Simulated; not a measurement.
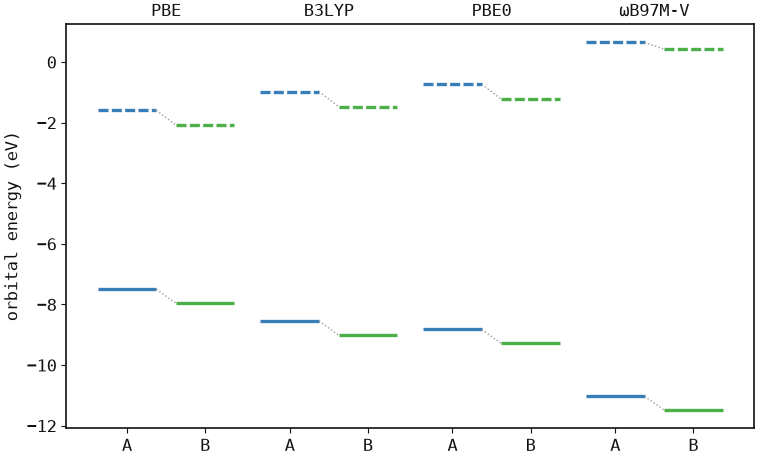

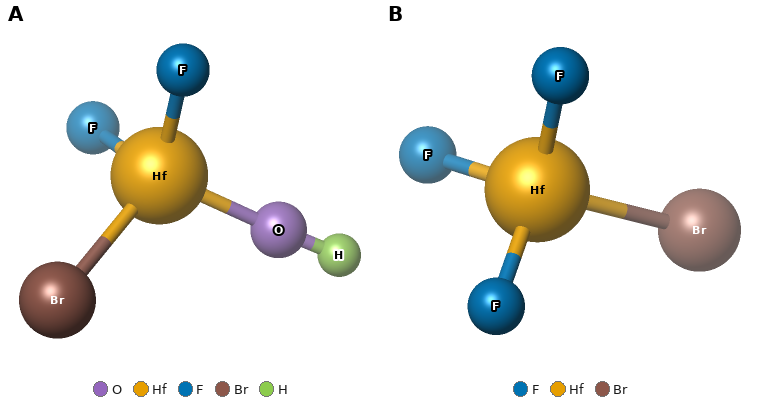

One change: A, HfHOBrF₂ (SMILES [OH][Hf]([F])([F])[Br]), becomes B, HfBrF₃ (SMILES [F][Hf]([F])([F])[Br]). OH on Hf is replaced by F. HOMO (solid) and LUMO (dashed) computed in def2-TZVPP at PBE0-D4/def2-TZVP geometries, both minima by their frequencies, gas phase. Empty levels above zero depend strongly on the basis.

Question: What does the change do to HOMO and LUMO?

Answer: PBE: the HOMO falls by 0.46 eV, the LUMO falls by 0.49 eV, and the separation goes from 5.90 to 5.88 eV. B3LYP: the HOMO falls by 0.46 eV, the LUMO falls by 0.50 eV, and the separation goes from 7.57 to 7.54 eV. PBE0: the HOMO falls by 0.46 eV, the LUMO falls by 0.49 eV, and the separation goes from 8.09 to 8.06 eV. ωB97M-V: the HOMO falls by 0.46 eV, the LUMO falls by 0.22 eV, and the separation goes from 11.67 to 11.91 eV.

Question: Do the functionals agree on the effect?

Answer: They agree on the direction for both levels; the HOMO shift lies between −0.46 and −0.46 eV and the LUMO shift between −0.50 and −0.22 eV, while the separations themselves differ by up to 6.0 eV between functionals.

Caveats: core potentials past krypton; spin-orbit coupling is left out, and with Hf it can shift these values.
